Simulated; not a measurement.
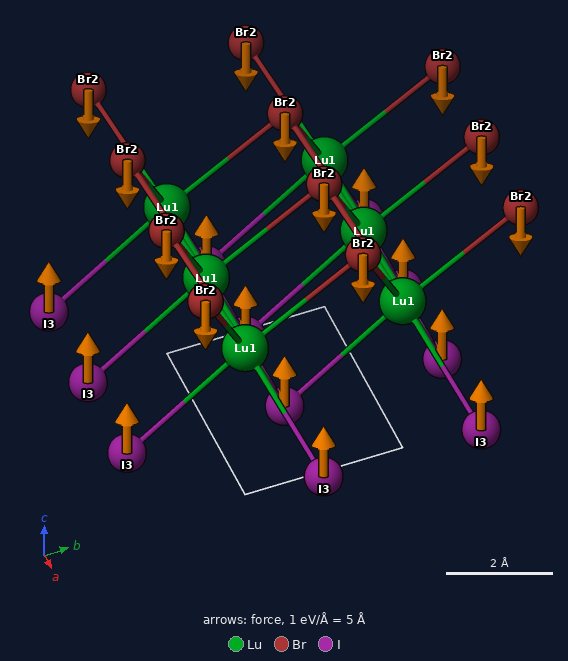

Starting geometry of a slab of composition LuIBr with the computed forces as orange arrows. A ball-and-stick model of the 2 × 1 repeat of the cell, outlined in the plane, without the vacuum, seen from a free direction.

Computed with DFT PBE+D3(BJ), scalar-relativistic, plane waves, PAW; settings changed.

Input
```yaml
crystal:
  lattice:
    - [3.9544027111, 0.0, 0.0]
    - [-1.9772013555, 3.4246132046, 0.0]
    - [0.0, 0.0, 32.0]
  atoms:
    - { symbol: Lu, position: [0.0, 0.0, 0.5023796276] }
    - { symbol: Br, position: [0.3333333333, 0.6666666667, 0.5566126073] }
    - { symbol: I, position: [0.6666666667, 0.3333333333, 0.4410077651] }
  periodic: [true, true, false]
basis:
  ecutwfc: "550 eV"
kpoints:
  mp_grid: { grid: [12, 12, 1] }
hamiltonian:
  xc: pbe
  dispersion: d3bj
scf:
  occupations: { method: gaussian, width: 0.1 }
output:
  forces: true
  eigenvalues: true
  stress: true
relax:
  adjacent_minimum: "off"
  f_tol: 0.01
  max_steps: 40
```

Launched with:
```bash
dft run input.yaml --threads 4 --pin off --max-ram 10240MiB --backend cpu --events-out ev --progress --plain --runs-dir out
```

> What follows when this structure is relaxed?

It isn't relaxed: the largest force vector, on I3, is 0.21 eV/Å. The atoms end up moving mostly along the starting forces (cosine between the two patterns 1.00). The largest move relative to the layer's centre is that of Br2, 0.037 Å along the normal (−c). By element the largest moves are Br 0.037 Å, I 0.037 Å, Lu 0.001 Å. The lattice vectors keep their values. Some distances before and after: Lu1–I3 3.012 → 2.988 Å, Lu1–Br2 2.868 → 2.845 Å. After 2 accepted moves (3 points after the start) the energy has fallen by 8.0 meV per cell of the calculation. Largest force component: 0.21 eV/Å at the start, 0.0084 eV/Å at the end. 1 step only repeated the SCF at the same geometry. Cost: 48 s on 4 threads of Arm Neoverse V1, on a shared host, peak memory 1.1 GiB.

Limits of the set-up: the cell has an odd number of electrons but was run without spin polarisation.
